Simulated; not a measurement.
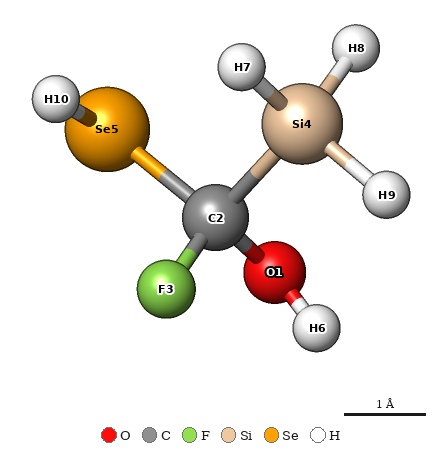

Starting structure of CH5FOSeSi (coarse preliminary run). The picture is a ball-and-stick view, seen at a tilt.

The start comes from a force field.

Theory: RKS PBE-D4/def2-SVP.

The input:
```yaml
crystal:
  periodic: [false, false, false]
  atoms:
    - {symbol: O, position_ang: [-1.658800, 0.485400, 0.436200]}
    - {symbol: C, position_ang: [-0.311000, 0.504700, 0.383600]}
    - {symbol: F, position_ang: [0.175200, 0.516300, 1.656200]}
    - {symbol: Si, position_ang: [0.360500, -1.011400, -0.525200]}
    - {symbol: Se, position_ang: [0.323600, 2.081800, -0.575400]}
    - {symbol: H, position_ang: [-1.987800, -0.154300, 1.068300]}
    - {symbol: H, position_ang: [1.782900, -1.025600, -0.562300]}
    - {symbol: H, position_ang: [-0.208100, -1.001100, -1.898700]}
    - {symbol: H, position_ang: [-0.181900, -2.205500, 0.226200]}
    - {symbol: H, position_ang: [1.788500, 1.758300, -0.206000]}
basis:
  gaussian: {orbitals: def2-SVP}
hamiltonian: {xc: pbe, dispersion: d4}
relax: {f_tol: 0.03, max_steps: 200}
```

Command:
```bash
dft run in.yaml --threads 4 --pin off --events-out ev --progress --plain --max-ram 10444MiB
```

Predict the outcome.

Over 8 accepted moves (9 points after the start) the energy falls by 7.11 kcal/mol. Largest force component: 1.6 eV/Å at the start, 0.011 eV/Å at the end. The line search rejected the trial step at point 4 of the run, counted from 0. H6 moves most after the best rigid fit: 0.22 Å. By element the largest moves are H 0.22 Å, O 0.17 Å, F 0.13 Å, Se 0.10 Å, Si 0.07 Å, C 0.05 Å. Near-neighbour distances that change, for instance: Si4–H7 1.423 → 1.500 Å, Se5–H10 1.545 → 1.485 Å, C2–Se5 1.952 → 2.000 Å, C2–Si4 1.891 → 1.930 Å. Among the angles between lasting bonds that change: O1–C2–Se5 110.8° → 103.7°, C2–O1–H6 112.2° → 107.9°, O1–C2–Si4 111.2° → 114.9°. Among other motions, groups turn about O1–C2 by about 25°.

The structure at the end:

```xyz
10

O    -1.6536    0.6379    0.5110
C    -0.2797    0.5038    0.4259
F     0.2897    0.4766    1.7049
Si    0.3260   -1.0696   -0.5145
Se    0.2997    2.1628   -0.5283
H    -2.0169   -0.2043    0.8520
H     1.8256   -1.0994   -0.5497
H    -0.2507   -1.0818   -1.8989
H    -0.1887   -2.2694    0.2445
H     1.7319    1.8921   -0.2440
```

After the run, drawn alike:

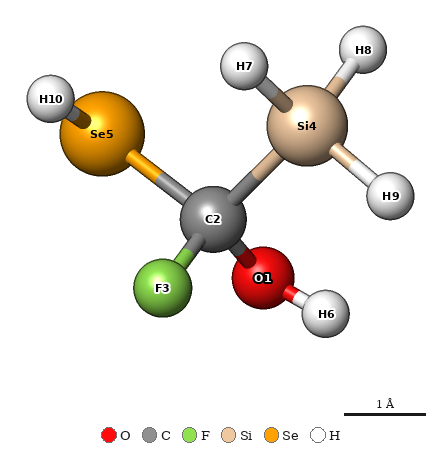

A run of the calculation behind this (10 atoms in its input) needed 16 s of wall time on 4 threads of virtual AMD Turin. The host was shared, and the program was a development build.
